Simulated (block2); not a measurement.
# DMRG/ANO-RCC-MB run of RbCl (SMILES [Cl][Rb])

Aim: the energy change on altering one bond length of RbCl at DMRG/ANO-RCC-MB, from 2 runs. 

The calculation is run with block2 0.5.4.

3 further runs of the same task are left out: 1 that didn't finish, 2 set aside as unsound or not needed.

**1. The structure to begin with**

RbCl has 2 atoms, charge 0, and is taken as a singlet. As SMILES, `[Cl][Rb]`. The shape is that of a PBE0-D4/def2-TZVP optimisation.

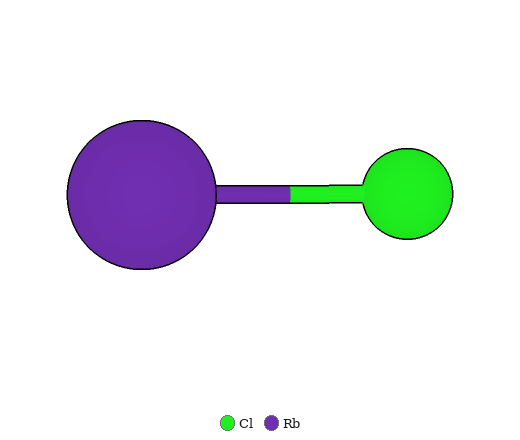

Viewed from a chosen angle; chlorine green, rubidium purple.

**2. The energy at DMRG/ANO-RCC-MB**

prepare.py

```python
import numpy as np
from pyscf import ao2mo, cc, dft, gto, lo, mcscf, mp, scf
from pyscf.tools import fcidump

geom = """
Cl     0.000000     0.000000    -0.064480
Rb     0.000000     0.000000     2.779300
"""
mol = gto.M(
    atom=geom,
    basis="ano-rcc-mb",
    charge=0,
    verbose=3,
    max_memory=2000,
)
print("nao = %d" % (mol.nao))
mf = scf.RHF(mol)
mf.conv_tol = 1e-10
mf.max_cycle = 200
mf.kernel()
if not mf.converged:
    mf = mf.newton().run(mf.mo_coeff, mf.mo_occ)
print("SCF energy = %.10f" % (mf.e_tot))
# MP2, CCSD and CCSD(T) with the same frozen core
ref = mf
pt = mp.MP2(ref, frozen=19).run()
mycc = cc.CCSD(ref, frozen=19)
mycc.max_cycle = 150
mycc.kernel()
print(f"E(MP2) = {pt.e_tot:.10f}")
if mycc.converged:
    print(f"CCSD total energy = {mycc.e_tot:.10f}")
    print(f"E(CCSD(T)) = {mycc.e_tot + mycc.ccsd_t():.10f}")
    print(f"T1 = {mycc.get_t1_diagnostic():.4f}")
# a few density functionals on the same geometry and basis
ks = dft.RKS(mol, xc="pbe0").set(conv_tol=1e-9, verbose=3).run()
if ks.converged:
    print(f"E(PBE0) = {ks.e_tot:.8f}")
ks = dft.RKS(mol, xc="bhandhlyp").set(conv_tol=1e-9, verbose=3).run()
if ks.converged:
    print("E(BHLYP) = %.8f" % (ks.e_tot))
ks = dft.RKS(mol, xc="wb97x").set(conv_tol=1e-9, verbose=3).run()
if ks.converged:
    print("E(wB97X) = %.8f" % (ks.e_tot))
ks = dft.RKS(mol, xc="pbe").set(conv_tol=1e-9, verbose=3).run()
if ks.converged:
    print("E(PBE) = %.8f" % (ks.e_tot))
# localise doubly occupied and virtual orbitals apart
mo = mf.mo_coeff.copy()
for a, b in ((19, 27), (27, 31)):
    if b - a > 1:
        mo[:, a:b] = lo.Boys(mol, mo[:, a:b]).kernel()
mf.mo_coeff = mo
# write the integrals of the correlated orbitals
cas = mcscf.CASCI(mf, 12, 16)
h1, ecore = cas.get_h1eff()
fcidump.from_integrals("FCIDUMP", h1, cas.get_h2eff(), 12, 16, nuc=ecore, ms=0)
# exact diagonalisation in the same space
ci = mcscf.CASCI(mf, 12, (8, 8))
ci.fix_spin_(ss=0)
ci.fcisolver.conv_tol = 1e-10
ci.fcisolver.max_cycle = 200
ci.kernel()
print("exact diagonalisation = %.10f" % (ci.e_tot))
```

dmrg.conf

```
sym c1
orbitals FCIDUMP
nelec 16
spin 0
irrep 1
occ 2 2 2 2 2 2 2 2 0 0 0 0
cbias 0.2
schedule
0 50 1E-08 1E-04
3 75 1E-08 1E-04
7 100 1E-08 1E-05
9 100 1E-09 0.0
end
maxiter 15
sweep_tol 1E-06
fiedler
mem 1g
num_thrds 1
prefix ./tmp
outputlevel 2
onepdm
```

Command:

```console
python prepare.py && block2main dmrg.conf
```

Output:

```text
$ python prepare.py
nao = 31
converged SCF energy = -3367.40034556652
SCF energy = -3367.4003455665
E(RMP2) = -3367.40343006674  E_corr = -0.00308450022114968
E(SCS-RMP2) = -3367.40333010867  E_corr = -0.00298454214812002
E(CCSD) = -3367.403438098102  E_corr = -0.003092531579114139
E(MP2) = -3367.4034300667
CCSD total energy = -3367.4034380981
CCSD(T) correction = -0.000536040340894307
E(CCSD(T)) = -3367.4039741384
T1 = 0.0097
converged SCF energy = -3369.54401191418
E(PBE0) = -3369.54401191
converged SCF energy = -3369.99492368895
E(BHLYP) = -3369.99492369
converged SCF energy = -3370.0796849864
E(wB97X) = -3370.07968499
converged SCF energy = -3369.43477863435
E(PBE) = -3369.43477863
CASCI E = -3367.40386929366  E(CI) = -50.0787201848489  S^2 = 0.0000000
exact diagonalisation = -3367.4038692937

$ block2main dmrg.conf

[... 104 lines left out ...]
 --> Site =    0-   1 .. Mmps =    3 Ndav =   1 E =  -3367.4030500520 Error = 0.00e+00 FLOPS = 3.83e+08 Tdav = 0.00 T = 0.00
[... 42 lines left out ...]
 --> Site =    3-   4 .. Mmps =   75 Ndav =   3 E =  -3367.4038593877 Error = 4.04e-09 FLOPS = 2.17e+09 Tdav = 0.01 T = 0.03
[... 42 lines left out ...]
 --> Site =    6-   7 .. Mmps =   75 Ndav =   2 E =  -3367.4038688667 Error = 5.82e-08 FLOPS = 2.86e+09 Tdav = 0.03 T = 0.09
[... 42 lines left out ...]
 --> Site =    9-  10 .. Mmps =   45 Ndav =   1 E =  -3367.4038691327 Error = 1.57e-14 FLOPS = 1.03e+09 Tdav = 0.00 T = 0.01
[... 68 lines left out ...]
 --> Site =    5-   6 .. Nterms =           13 Error =  0.000000000000/ 0.000000000000 FLOPS = 3.06e+09 Tmult = 0.00 T = 0.01
 --> Site =    6-   7 .. Nterms =           11 Error =  0.000000000000/ 0.000000000000 FLOPS = 2.71e+09 Tmult = 0.00 T = 0.01
 --> Site =    7-   8 .. Nterms =            9 Error =  0.000000000000/ 0.000000000000 FLOPS = 1.45e+09 Tmult = 0.00 T = 0.01
 --> Site =    8-   9 .. Nterms =            7 Error =  0.000000000000/ 0.000000000000 FLOPS = 5.75e+08 Tmult = 0.00 T = 0.01
 --> Site =    9-  10 .. Nterms =            5 Error =  0.000000000000/ 0.000000000000 FLOPS = 3.48e+08 Tmult = 0.00 T = 0.00
 --> Site =   10-  11 .. Nterms =            4 Error =  0.000000000000/ 0.000000000000 FLOPS = 8.60e+07 Tmult = 0.00 T = 0.00
[... 7 lines left out ...]
NPDM Sorting | Nsites =    12 | Nmaxops =  2 | DotSite = 2 | SymbolFree = T | Compressed = T | LowMem = F | Mem = 1.12 KB
 Site =     0 ..  T = 0.000
 Site =     1 ..  T = 0.000
 Site =     2 ..  T = 0.000
 Site =     3 ..  T = 0.000
 Site =     4 ..  T = 0.000
 Site =     5 ..  T = 0.000
 Site =     6 ..  T = 0.000
 Site =     7 ..  T = 0.000
 Site =     8 ..  T = 0.000
 Site =     9 ..  T = 0.000
 Site =    10 ..  T = 0.000
Ttotal =      0.001

DMRG OCC =   2.000 1.999 2.000 2.000 2.000 1.994 1.996 1.996 0.006 0.004 0.004 0.001
```

Wall time 44 s (1 thread of Arm Neoverse V1, shared host); peak memory 0.2 GiB.

**3. The distorted shape: a single-point energy at DMRG/ANO-RCC-MB**

make_fcidump.py

```python
from pyscf import ao2mo, cc, dft, gto, mcscf, mp, scf
from pyscf.tools import fcidump

geom = "mol.xyz"
mol = gto.M(
    atom=geom,
    basis="ano-rcc-mb",
    charge=0,
    verbose=4,
)
print("nao                      = %d" % (mol.nao))
mf = scf.RHF(mol)
mf.conv_tol = 1e-10
mf.max_cycle = 200
mf.kernel()
if not mf.converged:
    mf = mf.newton().run(mf.mo_coeff, mf.mo_occ)
print("E(HF)                    = %.10f" % (mf.e_tot))
ref = mf
pt = mp.MP2(ref, frozen=19).run()
mycc = cc.CCSD(ref, frozen=19)
mycc.max_cycle = 150
mycc.kernel()
print(f"MP2 total energy         = {pt.e_tot:.10f}")
if mycc.converged:
    print(f"E(CCSD)                  = {mycc.e_tot:.10f}")
    print("CCSD(T) total energy     = %.10f" % (mycc.e_tot + mycc.ccsd_t()))
    print("T1                       = %.4f" % (mycc.get_t1_diagnostic()))
ks = dft.RKS(mol, xc="pbe0").set(conv_tol=1e-9, verbose=3).run()
if ks.converged:
    print("E(PBE0)                  = %.8f" % (ks.e_tot))
ks = dft.RKS(mol, xc="bhandhlyp").set(conv_tol=1e-9, verbose=3).run()
if ks.converged:
    print(f"E(BHLYP)                 = {ks.e_tot:.8f}")
ks = dft.RKS(mol, xc="wb97x").set(conv_tol=1e-9, verbose=3).run()
if ks.converged:
    print("E(wB97X)                 = %.8f" % (ks.e_tot))
ks = dft.RKS(mol, xc="pbe").set(conv_tol=1e-9, verbose=3).run()
if ks.converged:
    print("E(PBE)                   = %.8f" % (ks.e_tot))
occ_no, mo = mcscf.addons.make_natural_orbitals(mp.MP2(mf, frozen=19).run())
mf.mo_coeff = mo
cas = mcscf.CASCI(mf, 12, 16)
h1, ecore = cas.get_h1eff()
fcidump.from_integrals("FCIDUMP", h1, cas.get_h2eff(), 12, 16, nuc=ecore, ms=0)
ci = mcscf.CASCI(mf, 12, (8, 8))
ci.fix_spin_(ss=0)
ci.fcisolver.conv_tol = 1e-10
ci.fcisolver.max_cycle = 200
ci.kernel()
print("FCI energy               = %.10f" % (ci.e_tot))
```

input.conf

```
sym c1
orbitals FCIDUMP
nelec 16
spin 0
irrep 1
occ 2 2 2 2 2 2 2 2 0 0 0 0
cbias 0.1
schedule
0 75 1E-08 1E-04
4 100 1E-08 1E-05
8 100 1E-09 0.0
end
maxiter 14
sweep_tol 1E-07
fiedler
mem 1g
num_thrds 1
prefix ./tmp
outputlevel 1
onepdm
```

Command:

```console
python make_fcidump.py && block2main input.conf
```

Output:

```text
$ python make_fcidump.py

[INPUT] verbose = 4
[INPUT] num. atoms = 2
[INPUT] num. electrons = 54
[INPUT] charge = 0
[INPUT] spin (= nelec alpha-beta = 2S) = 0
[INPUT] symmetry False subgroup None
[INPUT] Mole.unit = angstrom
[INPUT] Symbol           X                Y                Z      unit          X                Y                Z       unit  Magmom
[INPUT]  1 Cl     0.000000000000   0.000000000000  -3.477000000000 AA    0.000000000000   0.000000000000  -6.570577735113 Bohr   0.0
[INPUT]  2 Rb     0.000000000000   0.000000000000   2.779300000000 AA    0.000000000000   0.000000000000   5.252115818004 Bohr   0.0

nuclear repulsion = 53.2027661187411
number of shells = 5
number of NR pGTOs = 188
number of NR cGTOs = 31
basis = ano-rcc-mb
ecp = {}
CPU time:         0.76
nao                      = 31

[... 65 lines left out ...]
Init t2, MP2 energy = -3367.32613505369  E_corr(MP2) -0.00344762592559655
[... 35 lines left out ...]
MP2 total energy         = -3367.3261350532
[... 13 lines left out ...]
converged SCF energy = -3369.47411511901
[... 21 lines left out ...]
converged SCF energy = -3369.99685207214
[... 10 lines left out ...]
SCF not converged.
SCF energy = -3369.27825878249
[... 29 lines left out ...]
CASCI converged
[... 37 lines left out ...]
integral sym error =            0
[... 43 lines left out ...]
DMRG Energy = -3367.330297822546527
[... 17 lines left out ...]
Expectation | Direction = backward | BRA bond dimension =  100 | KET bond dimension =  100
Time elapsed =      0.073
NPDM Sorting | Nsites =    12 | Nmaxops =  2 | DotSite = 2 | SymbolFree = T | Compressed = T | LowMem = F | Mem = 1.12 KB
Ttotal =      0.000

DMRG OCC =   2.000 2.000 2.000 2.000 2.000 1.997 1.997 1.650 0.274 0.003 0.003 0.076
```

Run time: 60 s. Hardware: 1 thread of Arm Neoverse V1, shared host; peak memory 0.19 GiB.

**4. Outcome**

At DMRG/ANO-RCC-MB, 19 core orbitals frozen:

| quantity | value |
| --- | --- |
| run 1, DMRG/ANO-RCC-MB: total energy | -3367.40387 Eh |
| run 1, DMRG/ANO-RCC-MB: T1 diagnostic of the CCSD step | 0.010 |
| distorted shape: total energy | -3367.33030 Eh |
| distorted shape: T1 diagnostic of the CCSD step | 0.102 |
| energy change with the Cl1–Rb2 bond stretched from 2.844 to 6.256 Å | 2.002 eV |

What this shows: With the Cl1–Rb2 bond stretched from 2.844 to 6.256 Å the energy rises by 2.00 eV (193 kJ/mol). The first shape isn't relaxed at this level, so the change isn't measured from a minimum. The minimal basis adds a large error of its own. The basis (run 1, DMRG/ANO-RCC-MB) was made for a relativistic Hamiltonian, but the run is non-relativistic. The T1 diagnostic (distorted shape) of 0.102 is above the customary mark for such species, so a single reference may not serve. The basis (distorted shape) was made for a relativistic Hamiltonian, but the run is non-relativistic.
